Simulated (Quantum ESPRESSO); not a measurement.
# KZnF3 (Pm-3m): the K K absorption edge, part 2 of 4

What does one-electron theory with a core hole give for the K K edge of KZnF3 (Pm-3m)?

Quantum ESPRESSO 7.5; X-ray absorption near-edge structure, plane-wave PAW PBE, one-electron final states by a Lanczos continued fraction.

So far. Step 2 (The field without a hole): The mesh shows a gap of 3.90 eV, so the hole is first treated in a charged cell, without the excited electron. Step 3 (Spectrum without a core hole, K atom 2): Main maxima below 30 eV (height): 8.3 eV (1.17), 11.7 eV (2.92), 12.7 eV (3.11), 18.5 eV (1.40), 21.6 eV (0.75) and 25.2 eV (1.25). A K edge sees empty p states on the absorber.

## (6) The atom with a core hole

Level of this step: all-electron atom with a core hole and its PAW potential, PBE, scalar-relativistic (Quantum ESPRESSO).

The frozen core must hold the hole, so the absorber gets a data set of its own.

K.pbe-spn-kjpaw-1sch.ld1.in reads:

```
&input
   title='K', zed=19., rel=1, iswitch=3, dft='PBE',
   config='1s1 2s2 2p6 3s2 3p6 4s2 4p0 3d-1'
/
&inputp
   file_pseudopw='K.pbe-spn-kjpaw-1sch.UPF', author='',
   lpaw=.true.,
   pseudotype=3,
   lloc=-1,
   rcloc=1.5,
   which_augfun='PSQ',
   rmatch_augfun_nc=.true.,
   nlcc=.true.,
   new_core_ps=.true.,
   rcore=1.0,
   tm=.true.,
   zval=10,
   lgipaw_reconstruction=.true., use_paw_as_gipaw=.true.
/
6
3S  1  0  2.00  0.00  1.20  1.30  0.0
4S  2  0  2.00  0.00  1.20  1.30  0.0
3P  2  1  6.00  0.00  1.40  1.60  0.0
4P  3  1  0.00  0.00  1.40  1.60  0.0
3D  3  2  0.00  0.05  1.20  1.70  0.0
3D  3  2  0.00  1.00  1.20  1.70  0.0
```

The run is started by

```sh
> ld1.x < K.pbe-spn-kjpaw-1sch.ld1.in > K.pbe-spn-kjpaw-1sch.ld1.out
```

Log:

```text
     [... banner and references ...]
PAW data will be used for GIPAW calculation
     --------------------------- All-electron run ----------------------------

     K
     scalar relativistic calculation

     atomic number is 19.00
     dft =PBE   lsd =0 sic =0 latt =0  beta=0.20 tr2=1.0E-14
     Exchange-correlation= PBE
                           (   1   4   3   4   0   0   0)
     mesh =1165 r(mesh) = 100.03909 a.u. xmin = -7.00 dx = 0.01250
     1 Ry =  13.60569312 eV, c = 137.03599908

     n l     nl                  e(Ry)          e(Ha)          e(eV)
     1 0     1S 1( 1.00)      -274.3948      -137.1974     -3733.3311
     2 0     2S 1( 2.00)       -29.4989       -14.7494      -401.3526
     2 1     2P 1( 6.00)       -24.6268       -12.3134      -335.0640
[...]
final scf error:  5.1E-15 reached in  26 iterations

     Etot =    -937.765225 Ry,    -468.882612 Ha,  -12758.945870 eV

     Ekin =     942.234342 Ry,     471.117171 Ha,   12819.751309 eV
     Encl =   -2277.480579 Ry,   -1138.740290 Ha,  -30986.701855 eV
     Eh   =     453.410416 Ry,     226.705208 Ha,    6168.962981 eV
     Exc  =     -55.929404 Ry,     -27.964702 Ha,    -760.958305 eV

     normalization and overlap integrals

     s(1S/1S) =  1.000000  <r> =   0.0798  <r2> =    0.0085  r(max) =   0.0526
     s(1S/2S) = -0.001669
     s(1S/3S) = -0.000582
     s(1S/4S) = -0.000157
     s(2S/2S) =  1.000000  <r> =   0.3720  <r2> =    0.1638  r(max) =   0.3067
[...]
s(2P/2P) =  1.000000  <r> =   0.3290  <r2> =    0.1338  r(max) =   0.2480
     s(2P/3P) = -0.000254
     s(2P/4P) = -0.000053
     s(3S/3S) =  1.000000  <r> =   1.1752  <r2> =    1.5938  r(max) =   1.0056
[...]
Etot =    -937.765225 Ry,    -468.882612 Ha,  -12758.945870 eV

     Ekin =     942.234342 Ry,     471.117171 Ha,   12819.751309 eV
     Encl =   -2277.480579 Ry,   -1138.740290 Ha,  -30986.701855 eV
     Eh   =     453.410416 Ry,     226.705208 Ha,    6168.962981 eV
     Exc  =     -55.929404 Ry,     -27.964702 Ha,    -760.958305 eV

     normalization and overlap integrals

[...]
s(2S/4S) = -0.000086
     s(2P/2P) =  1.000000  <r> =   0.3290  <r2> =    0.1338  r(max) =   0.2480
     s(2P/3P) = -0.000254
     s(2P/4P) = -0.000053
     s(3S/3S) =  1.000000  <r> =   1.1752  <r2> =    1.5938  r(max) =   1.0056
     s(3S/4S) = -0.000046
     s(3P/3P) =  1.000000  <r> =   1.2702  <r2> =    1.9036  r(max) =   1.0440
     s(3P/4P) = -0.000030
     s(4S/4S) =  1.000000  <r> =   4.0701  <r2> =   18.9939  r(max) =   3.4662
     s(4P/4P) =  1.000000  <r> =   5.3631  <r2> =   33.4689  r(max) =   4.3408

     ------------------------ End of All-electron run ------------------------

     ---------------------- Testing the pseudopotential ----------------------

     K
     scalar relativistic calculation

     atomic number is 19.00   valence charge is 10.00
     dft = SLA  PW   PBX  PBC   lsd =0 sic =0 latt =0  beta=0.20 tr2=1.0E-14
     mesh =1165 r(mesh) = 100.03909 xmin = -7.00 dx = 0.01250

     n l     nl             e AE (Ry)        e PS (Ry)    De AE-PS (Ry)
[...]
2 1     3P   1( 6.00)       -2.08012       -2.08010       -0.00002
     3 1     4P   1( 0.00)       -0.10747       -0.10747       -0.00000

     eps = 4.1E-15  iter =  4

     Etot =    -937.765225 Ry,    -468.882612 Ha,  -12758.945870 eV
     Etotps =  -117.140955 Ry,     -58.570478 Ha,   -1593.783887 eV

     Ekin =      88.300147 Ry,      44.150073 Ha,    1201.384703 eV
     Encl =    -206.003810 Ry,    -103.001905 Ha,   -2802.824618 eV
     Ehrt =      56.492182 Ry,      28.246091 Ha,     768.615289 eV
     Ecxc =     -55.929474 Ry,     -27.964737 Ha,    -760.959261 eV
     (Ecc =      -1.339967 Ry,      -0.669984 Ha,     -18.231180 eV)

     ---------------------- End of pseudopotential test ----------------------
```

Run time: 1.4 s. Hardware: 1 MPI rank of Intel Xeon 6975P-C (Granite Rapids), shared host; peak memory 0.12 GiB.

Removing the core electron and adding it to the valence shell costs the free atom 3624.7 eV.

## (7) Supercell with FCH, K atom 2

The holes are 5.7 Å apart. The excited electron is left out and a uniform background balances the charge.

scf.in reads:

```
&control
   calculation='scf', prefix='x', pseudo_dir='../pp', outdir='tmp', tprnfor=.true.
/
&system
   ibrav=0, nat=10, ntyp=4, nbnd=46
   ecutwfc=49, ecutrho=350
   occupations='fixed'
   tot_charge=1
/
&electrons
   conv_thr=1.0e-07, electron_maxstep=120
   mixing_beta=0.5
/
ATOMIC_SPECIES
Zn 1.0 Zn.pbe-dn-kjpaw.UPF
K0 1.0 K.pbe-spn-kjpaw-1sch.UPF
K 1.0 K.pbe-spn-kjpaw.UPF
F 1.0 F.pbe-n-kjpaw.UPF
CELL_PARAMETERS angstrom
  4.05000000 0.00000000 4.05000000
  0.00000000 4.05000000 4.05000000
  -4.05000000 0.00000000 4.05000000
ATOMIC_POSITIONS crystal
Zn   0.25000000 0.50000000 0.75000000
Zn   0.75000000 0.50000000 0.25000000
K0   0.00000000 0.00000000 0.00000000
K    0.50000000 0.00000000 0.50000000
F    0.50000000 0.00000000 0.00000000
F    0.00000000 0.00000000 0.50000000
F    0.00000000 0.50000000 0.00000000
F    0.50000000 0.50000000 0.50000000
F    0.00000000 0.50000000 0.50000000
F    0.50000000 0.50000000 0.00000000
K_POINTS automatic
5 5 5 0 0 0
```

The run is started by

```sh
> OMP_NUM_THREADS=1 mpirun --oversubscribe --bind-to none -np 4 pw.x -nk 4 -in scf.in > scf.out
```

Log:

```text
     [... banner and references ...]
[banner, memory and clock lines left out]
using ibrav=0 with symmetry is DISCOURAGED, use correct ibrav instead

     G-vector sticks info

     bravais-lattice index     =            0
     lattice parameter (alat)  =      10.8235  a.u.
     unit-cell volume          =     896.5854 (a.u.)^3
     number of atoms/cell      =           10
     number of atomic types    =            4
     number of electrons       =        84.00
     number of Kohn-Sham states=           46
     kinetic-energy cutoff     =      49.0000  Ry
     charge density cutoff     =     350.0000  Ry
     scf convergence threshold =      1.0E-07
     mixing beta               =       0.5000
     number of iterations used =            8  plain     mixing
     Exchange-correlation= SLA  PW   PBX  PBC
                           (   1   4   3   4   0   0   0)

     celldm(1)=  10.823529  celldm(2)=   0.000000  celldm(3)=   0.000000
     celldm(4)=   0.000000  celldm(5)=   0.000000  celldm(6)=   0.000000

     crystal axes: (cart. coord. in units of alat)
               a(1) = (   0.707107   0.000000   0.707107 )
               a(2) = (   0.000000   0.707107   0.707107 )
               a(3) = (  -0.707107   0.000000   0.707107 )

     reciprocal axes: (cart. coord. in units 2 pi/alat)
               b(1) = (  0.707107 -0.707107  0.707107 )
               b(2) = (  0.000000  1.414214 -0.000000 )
               b(3) = ( -0.707107 -0.707107  0.707107 )

     PseudoPot. #1 for Zn:     Pseudo is Projector augmented-wave + core cor, Zval = 12.0

     ../pp/K.pbe-spn-kjpaw-1sch.UPF
     Pseudo is Projector augmented-wave + core cor, Zval = 10.0
     Shape of augmentation charge: PSQ
[...]
total energy              =   -1075.46803163 Ry
     estimated scf accuracy    <       0.00000015 Ry

     iteration #  9     ecut=    49.00 Ry     beta= 0.50
     Davidson diagonalization with overlap
     ethr =  1.83E-10,  avg # of iterations =  5.0

     End of self-consistent calculation

          k = 0.0000 0.0000 0.0000 (  5065 PWs)   bands (ev):

   -33.4234 -21.5341 -16.9089 -16.4195 -16.4195 -16.4195 -16.2705 -16.2705
   -15.9818 -15.9818 -15.9818  -5.1570  -5.1570  -5.1570  -1.4411  -0.3422
    -0.3422   0.3566   0.3566   0.3566   0.6688   0.6688   0.6688   1.6542
     1.6542   1.6542   1.9995   1.9995   2.5853   2.5853   2.5853   2.7362
     2.7362   2.7362   2.9963   2.9963   2.9963   3.2051   3.2051   3.2051
     4.8912   4.8912   8.3135  10.2873  10.2878  10.2879

     [... bands of 9 further k-points ...]

     highest occupied, lowest unoccupied level (ev):     4.8912    8.3135

!    total energy              =   -1075.46803175 Ry
     total all-electron energy =    -10526.601378 Ry
     estimated scf accuracy    <          2.5E-09 Ry

     The total energy is the sum of the following terms:
     one-electron contribution =    -327.49486708 Ry
     hartree contribution      =     233.17638274 Ry
     xc contribution           =    -175.27695060 Ry
     ewald contribution        =    -448.69922449 Ry
     one-center paw contrib.   =    -357.17337232 Ry

     convergence has been achieved in   9 iterations

     Forces acting on atoms (cartesian axes, Ry/au):

     atom    1 type  1   force =     0.00000000   -0.00000000   -0.00000000
     atom    2 type  1   force =     0.00000000   -0.00000000    0.00000000
     atom    3 type  2   force =     0.00000000    0.00000000    0.00000000
[...]
atom    9 type  4   force =     0.00000000    0.00000000   -0.00000000
     atom   10 type  4   force =     0.00000000   -0.00000000   -0.00000000

     Total force =     0.000000     Total SCF correction =     0.000000

     XML data file, charge density, pseudopotentials, collected wavefunctions
```

The job ended after 21 s (4 MPI ranks; peak memory 0.22 GiB; 82 s of CPU time).

Energy with the hole: -143221.708 eV, cores included.

## (8) Spectrum with FCH, K atom 2

The Lanczos recursion gives the spectrum without computing empty bands; each polarisation needs a run of its own on the full k mesh. xe0 is set between filled and empty states, and states below it are cut. The file of filecore holds the core orbital, taken from the hole-free data set.

xspectra.in reads:

```
&input_xspectra
   calculation='xanes_dipole', edge='K'
   prefix='x', outdir='tmp', xiabs=2, xe0=6.6024
   xonly_plot=.false., x_save_file='xanes.sav'
   xniter=3000, xcheck_conv=20, xerror=0.005
   xcoordcrys=.false., xepsilon(1)=1, xepsilon(2)=0, xepsilon(3)=0
/
&plot
   xnepoint=413, xemin=-10, xemax=45, terminator=.true., cut_occ_states=.true.
   xgamma=0.4
/
&pseudos
   filecore='../K.wfc'
/
&cut_occ
   cut_desmooth=0.1, cut_stepl=0.05, cut_stepu=0.05, cut_ierror=1e-5
/
6 6 6 0 0 0
```

The run is started by

```sh
> OMP_NUM_THREADS=1 mpirun --oversubscribe --bind-to none -np 4 xspectra.x -nk 4 -in xspectra.in > xspectra.out
```

Log:

```text
     [... banner and references ...]
Reading input_file

     calculation: xanes_dipole

     xepsilon  [cartesian coordinates]:   1.000000   0.000000   0.000000

     xonly_plot: FALSE
        => complete calculation: Lanczos + spectrum plot

     filecore (core-wavefunction file): ../K.wfc

     main plot parameters:
        cut_occ_states: TRUE
        gamma_mode:  constant
        -> using xgamma [eV]:  0.40
        xemin [eV]: -10.00
        xemax [eV]:  45.00
        xnepoint:  413
        xe0 [eV]:   6.602400 (energy zero read in input file)

     WARNING: variable ef_r is obsolete

                      Reading SCF save directory: x.save

     tmp/x.save/

     Exchange-correlation= PBE
                           (   1   4   3   4   0   0   0)

     G-vector sticks info

                           Getting the Fermi energy

     From SCF save directory:
        ehomo [eV]:    4.8912 (highest occupied level)
        elumo [eV]:    8.3135 (lowest occupied level)
        ef    [eV]:    4.8912

     -> ef (in eV) will be written in x_save_file

                           Energy zero of the spectrum

     -> ef will NOT be used as energy zero of the spectrum
       (because xe0 read in input file)

     G-vector sticks info

     bravais-lattice index     =            0
     lattice parameter (alat)  =      10.8235  a.u.
     unit-cell volume          =     896.5854 (a.u.)^3
     number of atoms/cell      =           10
     number of atomic types    =            4
     number of electrons       =        84.00
     number of Kohn-Sham states=           46
     kinetic-energy cutoff     =      49.0000  Ry
     charge density cutoff     =     350.0000  Ry
     Exchange-correlation= PBE
                           (   1   4   3   4   0   0   0)

     celldm(1)=  10.823529  celldm(2)=   0.000000  celldm(3)=   0.000000
     celldm(4)=   0.000000  celldm(5)=   0.000000  celldm(6)=   0.000000

     crystal axes: (cart. coord. in units of alat)
               a(1) = (   0.707107   0.000000   0.707107 )
               a(2) = (   0.000000   0.707107   0.707107 )
               a(3) = (  -0.707107   0.000000   0.707107 )

     reciprocal axes: (cart. coord. in units 2 pi/alat)
               b(1) = (  0.707107 -0.707107  0.707107 )
               b(2) = (  0.000000  1.414214 -0.000000 )
               b(3) = ( -0.707107 -0.707107  0.707107 )

     PseudoPot. #1 for Zn:     Pseudo is Projector augmented-wave + core cor, Zval = 12.0

     ../pp/K.pbe-spn-kjpaw-1sch.UPF
     Pseudo is Projector augmented-wave + core cor, Zval = 10.0
     Shape of augmentation charge: PSQ
     Using radial grid of 1165 points,  6 beta functions with:
                l(1) =   0
                l(2) =   0
                l(3) =   1
                l(4) =   1
                l(5) =   2
[...]
Q(r) pseudized with 0 coefficients

     ../pp/K.pbe-spn-kjpaw.UPF
     Pseudo is Projector augmented-wave + core cor, Zval =  9.0
     Shape of augmentation charge: PSQ
     Using radial grid of 1165 points,  6 beta functions with:
[...]
Q(r) pseudized with 0 coefficients

     ../pp/F.pbe-n-kjpaw.UPF
     Pseudo is Projector augmented-wave + core cor, Zval =  7.0
     Shape of augmentation charge: PSQ
     Using radial grid of 1105 points,  4 beta functions with:
[...]
l(2) =   0
                l(3) =   1
                l(4) =   1
     Q(r) pseudized with 0 coefficients

     atomic species   valence    mass     pseudopotential
     Zn               12.00     1.00000     Zn( 1.00)
     K0               10.00     1.00000     K ( 1.00)
     K                 9.00     1.00000     K ( 1.00)
     F                 7.00     1.00000     F ( 1.00)

     48 Sym. Ops., with inversion, found

   Cartesian axes

     site n.     atom                  positions (alat units)
         1        Zn     tau(   1) = (  -0.3535534   0.3535534   1.0606602  )
         2        Zn     tau(   2) = (   0.3535534   0.3535534   1.0606602  )
[...]
7        F      tau(   7) = (   0.0000000   0.3535534   0.3535534  )
         8        F      tau(   8) = (   0.0000000   0.3535534   1.0606602  )
         9        F      tau(   9) = (  -0.3535534   0.3535534   0.7071068  )
        10        F      tau(  10) = (   0.3535534   0.3535534   0.7071068  )

     number of k points=   216

     Number of k-points >= 100: set verbosity='high' to print them.

     Dense  grid:    99245 G-vectors     FFT dimensions: (  72,  72,  72)

     Smooth grid:    41559 G-vectors     FFT dimensions: (  50,  50,  50)

     The potential is recalculated from file :
     tmp/x.save/charge-density

     Starting wfcs are   58 atomic wfcs
     Checking if some PAW data can be deallocated...

               Reading core wavefunction file for the absorbing atom

     ../K.wfc successfully read

                              Attributing the PAW radii
                     for the absorbing atom [units: Bohr radius]

        PAW proj 1: r_paw(l= 0)= 1.95  (1.5*r_cut)
        PAW proj 2: r_paw(l= 0)= 1.95  (1.5*r_cut)
        PAW proj 3: r_paw(l= 1)= 2.40  (1.5*r_cut)
        PAW proj 4: r_paw(l= 1)= 2.40  (1.5*r_cut)
        PAW proj 5: r_paw(l= 2)= 2.55  (1.5*r_cut)
        PAW proj 6: r_paw(l= 2)= 2.55  (1.5*r_cut)

        NB: The calculation will not necessary use all these r_paw values.
            - For a edge in the electric-dipole approximation,
              only the r_paw(l=1) values are used.
            - For a K edge in the electric-quadrupole approximation,
              only the r_paw(l=2) values are used.

            - For a L2 or L3 edge in the electric-quadrupole approximation,

              all projectors (s, p and d) are used.

                          Starting XANES calculation
                     in the electric dipole approximation

     Method of calculation based on the Lanczos recursion algorithm
        - STEP 1: Construction of a kpoint-dependent Lanczos basis,
          in which the Hamiltonian is tridiagonal (each 'iter'
          corresponds to the calculation of one more Lanczos vector)
        - STEP 2: Calculation of the cross-section as a continued fraction
          averaged over the k-points.

     ... Begin STEP 1 ...

        Radial transition matrix element(s) used in the calculation of the
        initial vector of the Lanczos basis (|tilde{phi}_abs> normalized)
        | For PAW proj. (l=1) #1: radial matrix element =   0.017884210
        | For PAW proj. (l=1) #2: radial matrix element =   0.022124811

NB: the    54 k-point are not all listed below because npool=  4
        |-------------------------------------------------------------
        ! k-point #     1:  ( 0.0000,  0.0000,  0.0000),  0.0093,   1
        |-------------------------------------------------------------
 okvan= T
        |   Norm of the initial Lanczos vector: 0.14451471E-01
        |   Estimated error at iter     20:   1.01554997
        |   Estimated error at iter     40:   0.72519974
        |   Estimated error at iter     60:   0.63417665
        |   Estimated error at iter     80:   0.25733262
        |   Estimated error at iter    100:   0.01092171
        !   => CONVERGED at iter    120 with error=  0.00035279
        |-------------------------------------------------------------
        ! k-point #     2:  (-0.1179, -0.1179,  0.1179),  0.0093,   1
        |-------------------------------------------------------------
 okvan= T
        |   Norm of the initial Lanczos vector: 0.14466032E-01
[...]
!   => CONVERGED at iter    480 with error=  0.00381012
        |-------------------------------------------------------------
     [... 51 further k-points ...]
        ! k-point #    54:  (-0.4714, -0.2357,  0.7071),  0.0093,   1
        |-------------------------------------------------------------
 okvan= T
        |   Norm of the initial Lanczos vector: 0.14471598E-01
[...]
|   Estimated error at iter    500:   0.01555698
        |   Estimated error at iter    520:   0.00535938
        |   Estimated error at iter    540:   0.00769366
        !   => CONVERGED at iter    560 with error=  0.00468584

     Results of STEP 1 successfully written in x_save_file
     x_save_file name:
     ->  xanes.sav
     x_save_file version:  2

     ... End STEP 1 ...

     ... Begin STEP 2 ...

     The spectrum is calculated using the following parameters:
        xe0 [eV]:    6.6024
        the occupied states are elimintate from the spectrum
        xemin [eV]: -10.00
        xemax [eV]:  45.00
        xnepoint:  413
        constant broadening parameter [eV]:    0.400
        Core level energy [eV]:  -3608.
         (from electron binding energy of neutral atoms in X-ray data booklet)

     Cross-section successfully written in xanes.dat

     ... End STEP 2 ...

                                END JOB XSpectra
```

Elapsed: 91 s, on 4 MPI ranks; peak memory 0.17 GiB.

The K K spectrum, K atom 2, full core hole (charged cell) (energy from the lowest empty level; intensity scaled to a mean of 1 over the first 20 eV; the points at xe0, where the cut of filled states can leave a spike, are interpolated):

```
E (eV)  intensity
  -2.0       0.03
  -0.5       0.04
   1.0       0.10
   2.5       0.32
   4.0       0.36
   5.5       0.96
   7.0       1.98
   8.5       1.81
  10.0       2.59
  11.5       1.52
  13.0       1.21
  14.5       0.31
  16.0       0.44
  17.5       0.80
  19.0       0.83
  20.5       0.63
  22.0       0.66
  23.5       1.01
  25.0       0.96
  26.5       0.86
  28.0       0.52
  29.5       0.66
  31.0       1.07
```

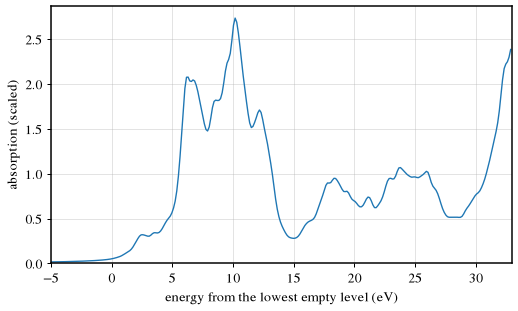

The K K edge, K atom 2, full core hole (charged cell): main maxima at 6.3, 10.2 and 12.2 eV.

Main maxima below 30 eV (height): 6.3 eV (2.08), 10.2 eV (2.74), 12.2 eV (1.71), 18.3 eV (0.95), 23.8 eV (1.07) and 25.9 eV (1.03). 

The hole costs E(hole) − E(ground) = 3615.23 eV, and the lowest empty level of the hole cell lies at 8.31 eV, which puts the zero at 3623.54 eV. One term is added: -19.86 eV, since the hole is spin-paired here and a spin-polarised one costs that much less in the free atom (computed apart). The photon energy is then 3603.68 eV. The tabulated edge of the element is 3608.4 eV. The functional and the charged cell's background leave an error of a few eV in such absolute values.

[end of part 2 of 4]

[Banner, clock and machine lines of the logs are left out without a mark of their own.]

[Logs are printed without paths, hosts, clocks, repeated set-up lines and the standing remarks that a program may print on its own settings, such as how far it seeks lower states.]

[Hosts, paths, dates, database ids (printed as entryN), source tags and the programs' standing remarks are cut or masked in the printed files.]

[Lists of maxima count a maximum above −3 eV only where it reaches 4 % of the highest in the window and stands out from its surroundings by 2 % of it (1.5 % where it reaches 55 %); shoulders and weaker maxima are passed over, and of the rest the first, up to two pre-edge ones and the few strongest are named.]
